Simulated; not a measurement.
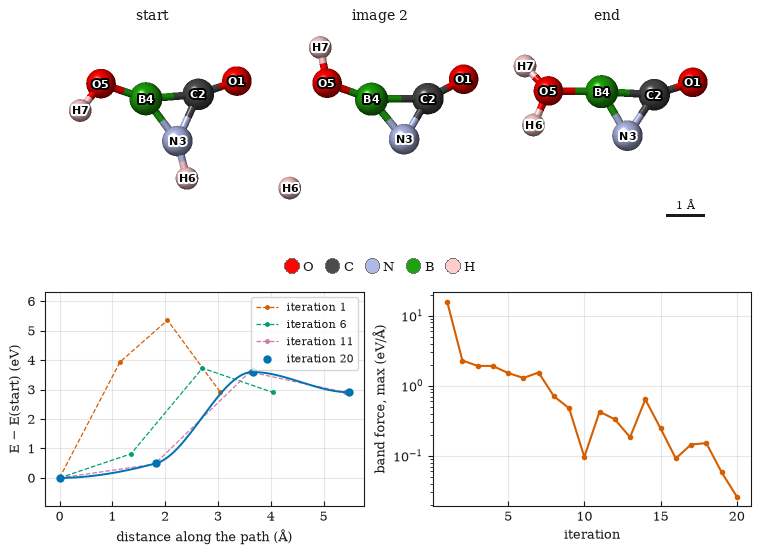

A nudged-elastic-band calculation for CH2BNO2. Images are numbered from 0 (start) to 3 (end). The plot follows the band through its iterations. Style: ball-and-stick. Shown at a tilt.

The calculation used UKS B3LYP-D4/def2-SVP. Set-up: 2 movable images; no climbing image; force threshold 0.05 eV/Å; iteration limit 60; starting path through a guess of the saddle point.

**How did the profile develop, and is the result final?**

The run is converged, with reservations. The band converged in 20 iterations. The largest component of the band force went from 16 to 0.026 eV/Å. No image climbed, so unless symmetry puts the highest image on the saddle point, the true maximum along this path can be higher. So few images resolve the path coarsely. The first iteration put the highest image at 5.36 eV. The highest point, image 2, lies 3.60 eV above the start and 0.69 eV above the end; the end is at +2.91 eV relative to the start.

The run took 83 s on 2 threads of AMD EPYC 7R43 64-Core Processor (Zen 3), on a shared host, peak memory 0.23 GiB.
